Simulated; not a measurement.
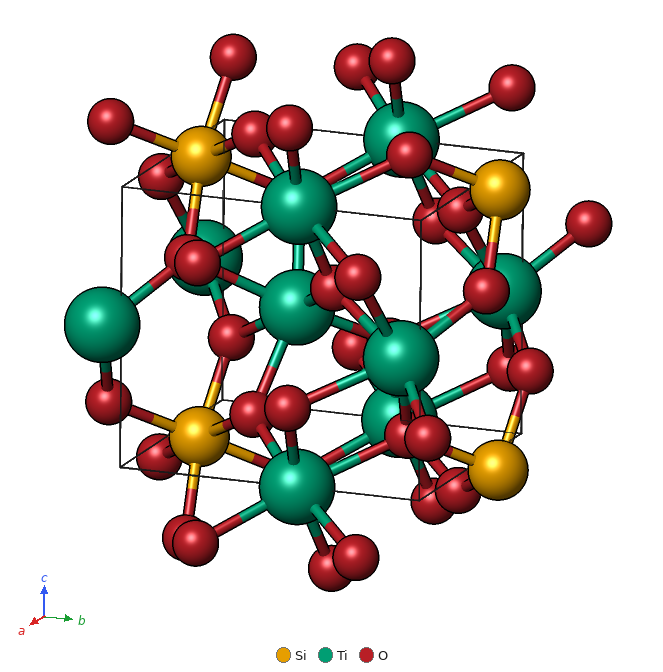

A ball-and-stick rendering, viewed slightly off an axis. The parallelepiped is the conventional unit cell. The bonded neighbours beyond the faces are included.

Ti3SiO8, space group P2 (No. 3), a = 4.440 Å, b = 5.359 Å, c = 4.803 Å, α = 90.00°, β = 91.03°, γ = 90.00°. The model was built from a structure type filled with these elements by a generator (whether the compound takes this form wasn't checked). Earlier steps of the study, as a rule a relaxation of our own, may have changed the cell and positions, so they can lie some per cent off the listed ones. The program was used for an electronic-structure calculation on it.

This one geometry was computed with an electronic-structure code (DFT, plane waves, PAW) at four levels of theory: r2SCAN, HSE06, PBE0 and PBE. It was relaxed beforehand with r2SCAN.

Question: Which level gives the highest pressure at this volume, and what does that say about its equilibrium volume?

Answer: Highest: PBE (6.2 GPa), which points to the largest equilibrium volume. Lowest, with the smallest volume: HSE06 (-2.8 GPa) and PBE0 (-2.9 GPa). Levels within 0.5 GPa of each other can't be told apart.

Question: How does the band gap change with the level of theory?

Answer: PBE: a gap of 2.20 eV, indirect; r2SCAN: a gap of 2.57 eV, indirect; HSE06: a gap of 3.75 eV, indirect; PBE0: a gap of 4.51 eV, indirect.

Question: Collect the results in a table.

Answer:
| level | cutoff (eV) | k-mesh of the run's cell | gap (eV) | pressure (GPa) |
| --- | --- | --- | --- | --- |
| r2SCAN | 500 | 6×6×6 | 2.57 | 0.0 |
| HSE06 | 420 | 4×4×4 | 3.75 | -2.8 |
| PBE0 | 420 | 4×4×4 | 4.51 | -2.9 |
| PBE | 420 | 6×6×6 | 2.20 | 6.2 |

Gaps are taken on the k-mesh, the band path or extra points of each run.

Wall time of the runs with 12 atoms in the input: r2SCAN single point, 9.1 s; PBE band structure, 16 s; PBE0 single point, 85 s; HSE06 single point, 1.7 min. They ran on one NVIDIA H100 GPU, with 2 threads of AMD EPYC 7R13 (Zen 3). Each time covers all that its run computed. The hosts were shared, so the times are rough. The program was a development build.
